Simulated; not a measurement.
**CH2S (charge -1): test of scalar relativity from a Python script**

Aim: a test of scalar relativity, for CH2S (charge -1), run from a script.

Computed with an electronic-structure code through its Python package. The levels of theory stand in the script.

## (1) Starting point

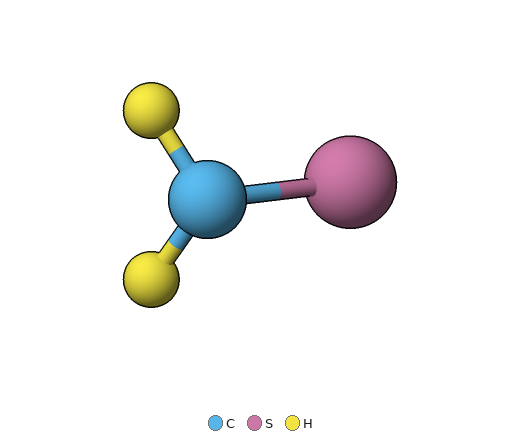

The starting structure, viewed from a chosen angle; carbon blue, sulfur pink, hydrogen yellow.

The script holds or builds the structure itself.

## (2) The script

ch2s.py reads:

```python
import dft as az
import numpy as np

geometry_ang = [
    ("C", (-0.197, 0.0032, 0.3111)),
    ("S", (1.5376, -0.0443, -0.0708)),
    ("H", (-0.6438, 0.926, -0.1126)),
    ("H", (-0.6967, -0.8848, -0.1277)),
]
system = az.Crystal.molecule()
for symbol, xyz in geometry_ang:
    system = system.atom(symbol, xyz)

setup = (
    system.calculation()
    .functional("hf")
    .charge(-1)
    .spin("collinear", total=1)
    .forces()
)
sets = {"none": "cc-pVTZ", "scalar": "cc-pVTZ-DK"}
found = {kind: setup.basis(gaussian=basis).pseudopotentials(relativity=kind).run().report for kind, basis in sets.items()}
for kind, each in found.items():
    dipole = 4.803205 * np.linalg.norm(each["charge_distribution"]["dipole_moment_e_ang"])
    print(f"{kind:7s} E = {each['free_energy_ev']:.4f} eV  dipole {dipole:.3f} D  largest force component {np.abs(each['forces_ev_ang']).max():.4f} eV/A")
print(f"relativity lowers the total energy by {found['none']['free_energy_ev'] - found['scalar']['free_energy_ev']:.3f} eV")
```

## (3) Running it

On the command line:

```
python ch2s.py
```

What it wrote:

```text
none    E = -11878.9345 eV  dipole 1.668 D  largest force component 2.4425 eV/A
scalar  E = -11908.7330 eV  dipole 1.651 D  largest force component 2.4369 eV/A
relativity lowers the total energy by 29.799 eV
```

It took 2 s on 1 thread of Arm Neoverse V2, shared host; peak memory 0.2 GiB.

## (4) What each run gave

From the records of these 2 runs:

```csv
run,basis,relativity,energy (eV),<S²>,SCF cycles,CPU time (s)
1,cc-pVTZ,none,-11878.9345,0.78,15,0.72
2,cc-pVTZ-DK,scalar,-11908.7330,0.78,15,0.79
```

## (5) Results

```
                                 quantity      value
relativistic lowering of the total energy  29.799 eV
                            runs compared          2
```

What this shows: Both runs converged. The geometry is a force-field or estimated start, not a minimum of this method. The basis set changes with the Hamiltonian (a set recontracted for scalar relativity), and most of the change in the total lies in the cores. The species is open-shell (spin multiplicity 2). An ion's dipole depends on the origin; the program takes it about the centre of nuclear charge. Anions want diffuse functions, which this basis lacks. The dipole of an ion depends on the origin.
